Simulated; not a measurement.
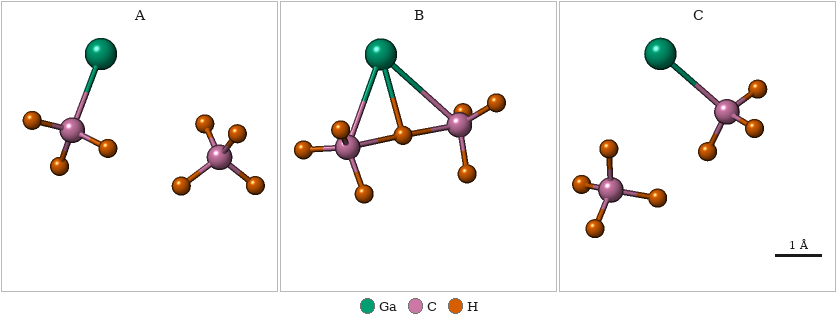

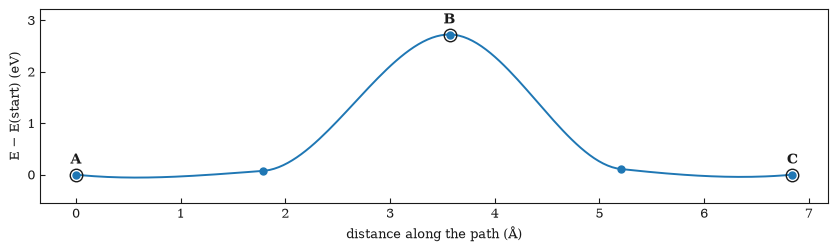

A search for the minimum-energy path of C₂H₇Ga, made up of CH3Ga and CH4 by the nudged elastic band. Images are numbered from 0 (start) to 4 (end). Frames A to C are images 0, 2, 4. The picture is a ball-and-stick view, seen at a tilt.

Computed with RHF/6-31G. Run with 3 movable images; climbing image.

What happens along the path, and what is the barrier?

The two ends have the same energy, and the highest point, image 2, lies 2.72 eV above the start. Breaking: C–Ga (2.04 → 3.57 Å), C–H (1.09 → 3.11 Å). Forming: C–H (3.14 → 1.09 Å), C–Ga (3.57 → 2.04 Å). The band converged in 24 iterations. The largest component of the band force went from 4.1 to 0.029 eV/Å. The climbing image converged on the top of the path. The largest force component is 0.26 eV/Å at the start and 0.26 eV/Å at the end; unless such forces sit on atoms held in place, that end is no minimum, and the barrier measured from it can be far off.

Limits of the set-up: the start holds two separate molecules, 2.9 Å apart at their closest, whose relative position is a soft coordinate and is computed without a dispersion correction; the basis has no polarisation functions, which atoms past neon need; Hartree-Fock leaves out electron correlation.

Cost: 50 s on 4 threads of Arm Neoverse V2, with other jobs on the host.
